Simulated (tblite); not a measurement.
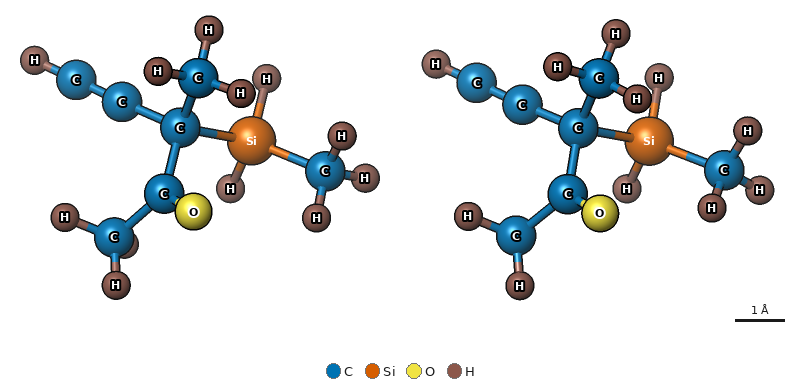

Two geometries of C₇H₁₂OSi, drawn at one scale. One is the start of a relaxation, the other its converged end. A ball-and-stick model, seen face on.

Level of theory: tblite, GFN2-xTB geometry optimisation, gas phase. 

Q: Which one is relaxed?

A: The right one is the relaxed one. After 96 geometry steps the energy has fallen by 0.267 eV. The atom that moves furthest after the best rigid fit is an H atom (0.36 Å). By element the largest moves are H 0.36 Å, O 0.19 Å, C 0.08 Å, Si 0.05 Å. Some distances before and after: C–C 1.504 → 1.442 Å, C–C 1.547 → 1.503 Å, C–Si 1.850 → 1.892 Å, C–O 1.243 → 1.211 Å. Bond angles that change, for instance: C–Si–H 109.7° → 105.6°, Si–C–C 108.4° → 104.6°, C–C–C 119.3° → 115.9°.

Cost: the GFN2-xTB geometry optimisation behind this (21 atoms in its input) needed 1.3 s (wall time) on one thread of Arm Neoverse N1, with a peak memory of 0.18 GiB. The host was shared with other jobs, which can slow a run.
